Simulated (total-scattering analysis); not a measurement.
# Which pairs make the peaks of G(r)? The case of liquid MgCl₂

72 atoms of liquid MgCl₂ at 1050 K were simulated by ab initio molecular dynamics, DFT, LDA, plane waves, PAW, Langevin thermostat, no spin, fixed volume, run in the unnamed code. The density is 1.67 g/cm³. All curves are averages over 1.0 ps. That is long enough for bond lengths and angles, too short for slow changes of the network. How it was made: a classical melt of SiO2 with the elements renamed and the cell rescaled, then run at 1560 K with the same functional and set to 1050 K at once.

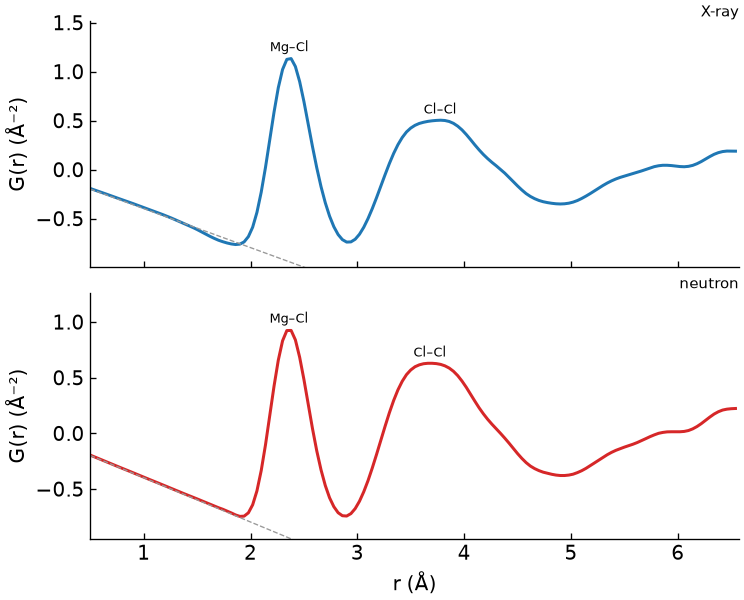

In the X-ray curve the peak at 2.36 Å comes mainly from Mg–Cl pairs and that at 3.78 Å from Cl–Cl pairs. In the neutron curve the peak at 2.36 Å comes mainly from Mg–Cl pairs and that at 3.68 Å from Cl–Cl pairs. X-rays bring out Mg–Cl (39 % of their weight at Q = 0, 34 % for neutrons), neutrons Cl–Cl (61 % against 55 %). At small r no two atoms meet, and G(r) follows −4πρ₀r (dashed) with ρ₀ = 0.0317 atoms per Å³. Measured curves are checked by that slope. The curves include the broadening of a measurement up to Q = 20 Å⁻¹ with a Lorch window.

Measured cost: 1.6 h on 4 threads of Arm Neoverse V1, shared host (unnamed code, dynamics stopped short of 547 steps, LDA, MgCl2, 72 atoms, k-mesh 1×1×1, cutoff 330 eV).
